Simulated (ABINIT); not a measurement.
# AlH₃: zone-centre modes as displacements

AlH₃ (space group Pm3̄m, No. 221). Drawn is one of the zone-centre modes. The arrows give direction and relative size of each atom's displacement. Modes computed with LDA in ABINIT (a plane-wave cutoff of 844 eV and 12 × 12 × 12 k-points), at the computed lattice constants.

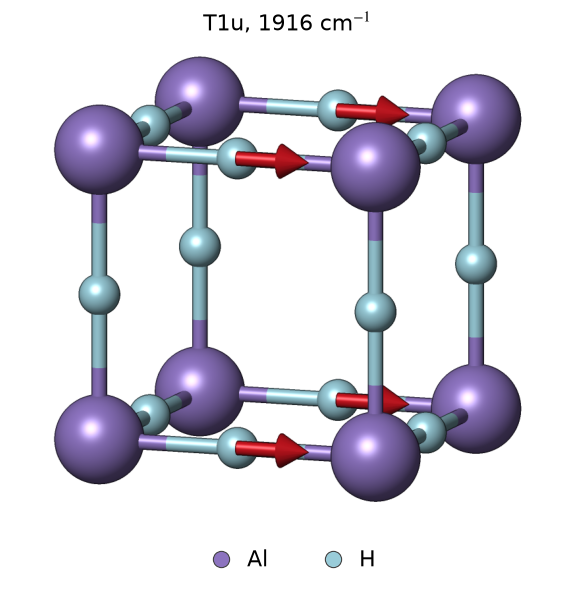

The T1u mode at 1916 cm⁻¹ is threefold, so the motion can also point elsewhere; in it H has 98 % of the kinetic energy. It absorbs infrared light. For polar vibrations these are the transverse frequencies; the longitudinal partner, which the crystal's own electric field lifts, lies higher.

The structure was drawn up for calculations; no measured crystal of this kind stands behind it.

Wall times in the study that this comes from, which may hold more runs than are used here (ABINIT, LDA, AlH3, 4 atoms, k-mesh 12×12×12, cutoff 31 Ha), on shared hosts:

| run | hardware | wall time |
| --- | --- | --- |
| single point | 4 MPI ranks of Arm Neoverse V1 | 5.9 s |
| zone-centre linear response | 4 MPI ranks of Arm Neoverse V1 | 2.7 min |
| zone-centre analysis | 1 thread of Arm Neoverse V1 | 0.52 s |

Each time is that of one step. Some steps read the files of earlier runs, which need not all be listed here.
